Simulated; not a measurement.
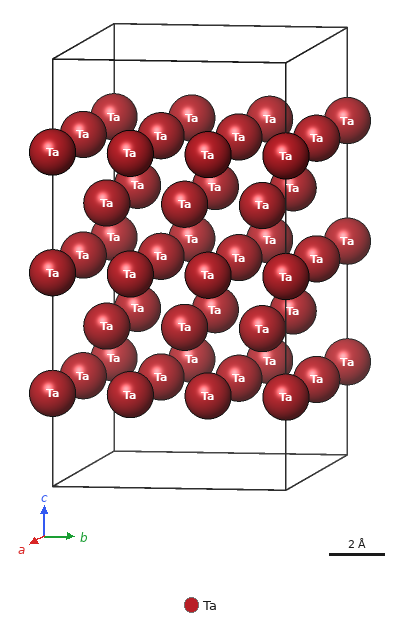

The structure (spheres-only view of the 2 × 3 repeat of the cell, with the vacuum cut short, seen slightly off an axis).

**Single-point calculation of Ta**

System: Ta (slab, 5 atoms in the cell).
Method: DFT, PBEsol, all-electron LAPW, Dirac equation with spin-orbit coupling.

It belongs to a series of runs on one base structure; here: spin-orbit coupling on, LAPW.

## The input
```yaml
crystal:
  lattice:
    - [2.8411580232, 0.0, 0.0]
    - [-0.9470526744, 2.6786694728, 0.0]
    - [0.0, 0.0, 25.2792]
  atoms:
    - { symbol: Ta, position: [0.0, 0.0, 0.3205539351] }
    - { symbol: Ta, position: [0.5, 0.5, 0.4084162398] }
    - { symbol: Ta, position: [0.0, 0.0, 0.4999999999] }
    - { symbol: Ta, position: [0.5, 0.5, 0.5915837594] }
    - { symbol: Ta, position: [0.0, 0.0, 0.6794460659] }
kpoints:
  mp_grid: { grid: [15, 15, 1] }
scf:
  occupations: { method: fermi_dirac, width: 0.05 }
hamiltonian:
  xc: pbesol
  pseudopotentials: { kind: all_electron, lapw: { basis_error: 0.001 } }
output:
  forces: true
  stress: true
  eigenvalues: true
efield:
  axis: 3
  amplitude: 0
  dipole_correction: true
magnetization:
  noncollinear: true
  spin_orbit: true
```

Launch command:
```bash
dft run input.yaml --threads 2 --pin off --max-ram 4096MiB --backend cpu --events-out ev --progress --plain --runs-dir out
```

## The program's output
```
LAPW: plane waves up to 8.690 Å⁻¹, error target 1.0e-3 eV per atom; Dirac's equation on spinors; Ta in spheres of 1.381 Å, 43 of its electrons in bands (how accurate: hamiltonian.pseudopotentials.lapw.basis_error, Limitations)
Engine: dft, x86_64-unknown-linux-gnu
Pseudopotentials: kind: all_electron
Pseudopotential: Ta, LAPW, valence charge 43, lapw/all_electron/dirac/gaussian/Ta, Dirac's equation, gaussian nucleus
Functional definition: PBEsol
  exchange = pbesol_x
  correlation = pbesol_c
non-collinear run that drives no moment, with spin-orbit: no starting moment large enough to seed its density (crystal.atoms[].spin), no starting occupations that ask for one, no magnetisation constraint and no magnetic field, so the semilocal B_xc is pinned to zero
name one with --spill-dir DIR, on a local disk that has 1.83 GiB free on top of a fifth of its size, which is kept free (a 1 TiB disk: 206.63 GiB free)
with nothing else changed it takes a maximum of at least 5.24 GiB, with nothing to spare, and 5.77 GiB leaves up to a tenth: --max-ram 5.77GiB where that set the maximum, else more of the term that did, and with no share typed, where 5.77 GiB is over 0.88 of the host's memory or its container's limit, a share of 0.88 or more that holds the maximum too (--max-ram-frac F), where one does; The budget is ten elevenths of this run's memory maximum, which was set by `override`, `--max-ram`. Only more of that lifts it, as far as the next of its terms, where there is one: `probe`, the memory found free on the host or within its container's limit (plus what this process already holds); `hard-limit-fraction`, `--max-ram-frac`'s share of the host's memory or its container's limit, at most the whole. Or run on fewer --threads (every phase holds memory for each worker), or reduce the deck (k-points, bands, cutoff, basis.xc_grid; a resume cannot: its deck is fixed); --dry-run prints the memory plan (there is none under scf.eigensolver.kind: dense, nor of a phonons: deck that is refused for the q-mesh of its integrals; under relax.cell it leaves out what runs after the relaxation; the manual's page Python interface lists what else it leaves out, under The engine at run.memory_plan())
```

## What the run reported

| quantity | value |
| --- | --- |
| outcome | refused by the program |
| hardware | 2 threads of Intel Xeon (Granite Rapids), 64 GiB of memory available, shared host |

## Diagnosis

The program refused the input: “memory limit exceeded: the `scf loop` phase needs 5.24 GiB against the run's memory maximum of 4.00 GiB; largest carriers: full-potential states 2.09 GiB, wavefunctions 1.52 GiB, full-potential basis 0.61 GiB, eigensolver slots 0.40 GiB, unmodelled-tail allowance 0.30 GiB …”

Timing: the run behind this (5 atoms in its input) lasted 0.23 s of wall time on 2 threads of Intel Xeon 6975P-C (Granite Rapids). The machine was shared, and the program was a development build.
